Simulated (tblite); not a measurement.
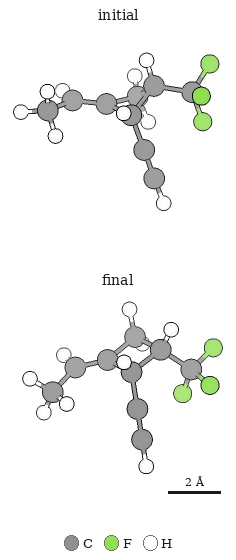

The structure of C9H9F3 before (top) and after (bottom) a relaxation, at one scale.

Style: ball-and-stick. Shown face on.

The calculation used GFN2-xTB geometry optimisation, gas phase (tblite 0.8.0). 

Question: Summarise the run.

Answer: After 124 geometry steps the energy has fallen by 1.043 eV. The atom that moves furthest after the best rigid fit is an H atom (1.78 Å). Largest moves by element: H 1.78 Å, F 1.37 Å, C 1.12 Å. Some distances before and after: C–F 1.384 → 1.342 Å, C–C 1.485 → 1.444 Å, C–H 1.129 → 1.090 Å, C–C 1.486 → 1.519 Å. Bond angles that change, for instance: C–C–C 106.9° → 116.1°, H–C–H 117.8° → 108.7°, C–C–C 83.0° → 89.9°. Among other motions, torsion angles change about C–C by about 45°, C–C by about 45°, C–C by about 45°. The run took 1.1 s on 1 thread of AMD EPYC 9R45 96-Core Processor, with other jobs on the host.
